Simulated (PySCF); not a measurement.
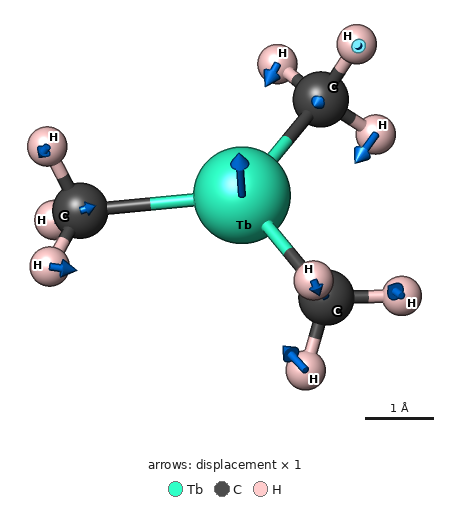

This is a relaxation of C3H9Tb. The starting structure is drawn; blue arrows show the displacements, at their true length. The two geometries are superimposed by the best rigid fit.

Style: ball-and-stick. Shown from a free direction.

The start is a saddle point found before, displaced along its imaginary mode.

The calculation used RKS PBE, Tb lcecp-1-SVP with ECP54, C def2-SVP, H def2-SVP; non-relativistic Hamiltonian with scalar-relativistic core potentials; density fitting in PySCF. Set-up: symmetry kept (C3).

What did the optimiser do to the structure, and how much energy did it gain?

Answer. The Tb atom moves most after the best rigid fit: 0.90 Å. Largest moves by element: Tb 0.90 Å, H 0.66 Å, C 0.25 Å. Some distances before and after: C–Tb 2.409 → 2.373 Å, C–H 1.128 → 1.116 Å. Among the angles between lasting bonds that change: C–Tb–C 119.6° → 104.1°, Tb–C–H 109.3° → 115.2°, Tb–C–H 114.3° → 109.7°. Over 20 geometry steps the energy falls by 20.6 kJ/mol. The largest force component goes from 0.25 to 0.013 eV/Å.

The PySCF run behind this (13 atoms in its input) took 1.9 min of wall time on 2 threads of Arm Neoverse V2. The host was shared with other jobs.
